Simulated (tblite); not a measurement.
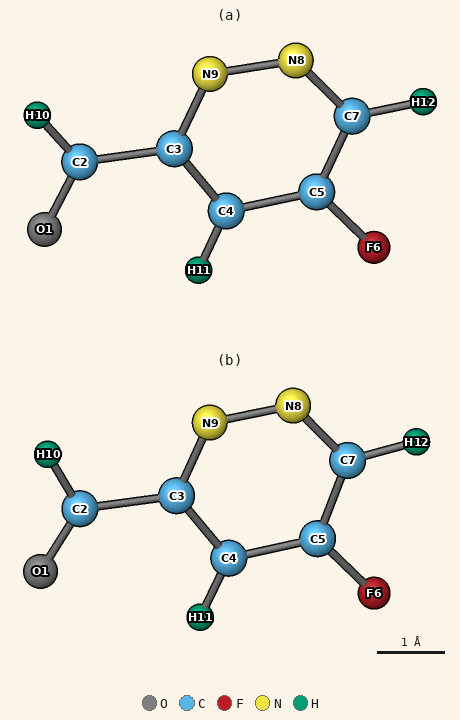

The structure of C5H3FN2O before (top) and after (bottom) a relaxation, at one scale.

The picture is a ball-and-stick view, seen at a tilt.

Theory: GFN2-xTB geometry optimisation, gas phase in tblite 0.8.0. 

Describe what moved and what it gained.

Answer. H10 moves most after the best rigid fit: 0.18 Å. Largest moves by element: H 0.18 Å, O 0.08 Å, C 0.07 Å, N 0.06 Å, F 0.01 Å. Among the contacts that change: O1–C2 1.244 → 1.200 Å, C7–N8 1.355 → 1.320 Å, C3–N9 1.362 → 1.327 Å, C2–C3 1.452 → 1.484 Å. Bond angles that change, for instance: C3–C2–H10 122.4° → 112.8°, O1–C2–H10 117.4° → 123.1°, C5–C7–N8 116.9° → 121.5°. Over 25 geometry steps the energy falls by 0.322 eV.

Time and hardware: the GFN2-xTB geometry optimisation behind this (12 atoms in its input) took 0.13 s of wall time on one thread of Arm Neoverse V1, with a peak memory of 0.18 GiB. The host was shared, so the time is rough.
